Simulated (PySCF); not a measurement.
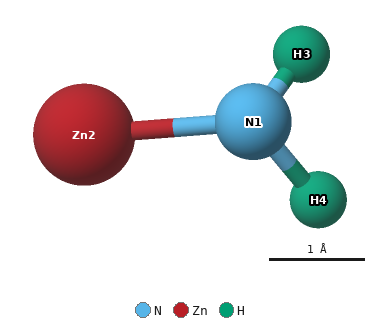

The input geometry (ball-and-stick view, seen on its broad side; atoms are numbered from 1 in the order of the input). Sticks mark near contacts.

# Single-point calculation of ZnNH₂

System: ZnNH₂, multiplicity 2, SMILES [NH2][Zn].
Method: RI-MP2/CRENBS, UHF, core potentials crenbs (PySCF 2.14.0).

The atoms were displaced at random from an optimised geometry.

**The input (job.py)**
```python
from pyscf import gto, scf, mp

system = gto.M(
    atom='''
N
Zn 1 1.826887
H 1 0.974961 2 117.81464
H 1 1.186241 3 90.62128 2 118.53174
''',
    spin=1,
    max_memory=1860,
    verbose=3,
    basis={'default': 'crenbs', 'N': '6-31g', 'H': '6-31g'},
    ecp={'Zn': 'crenbs'},
)

mf = scf.UHF(system)
mf = mf.density_fit()
mf.max_cycle = 100
mf.kernel()
if not mf.converged:
    mf = mf.newton().run(mf.mo_coeff, mf.mo_occ)

pt = mp.MP2(mf, frozen=1).density_fit().run()
e_final = pt.e_tot
print('E = %.10f Eh' % e_final)
```

Machine: 1 thread of Arm Neoverse V1, 24 GiB of memory available, shared host.

Launched with:
```bash
OMP_NUM_THREADS=1 python job.py
```

**The program's output**
```
WARN: Even tempered Gaussians are generated as DF auxbasis for  Zn

WARN: HOMO -0.122633661452012 >= LUMO -0.122633661452012

converged SCF energy = -118.593696213118  <S^2> = 0.76079999  2S+1 = 2.010771
E(DFUMP2) = -118.711627590327  E_corr = -0.117931377208132
E(SCS-DFUMP2) = -118.711793830286  E_corr = -0.118097617167915
E = -118.7116275903 Eh
```

**Results in brief**

| quantity | value |
| --- | --- |
| outcome | converged |
| total energy | −118.711628 hartree |
| SCF energy | −118.593696 hartree |
| correlation energy | −0.117931 hartree |
| basis functions | 19 |
| ⟨S²⟩ | 0.761 |
| wall time | 0.7 s |
| peak memory | 0.12 GiB |
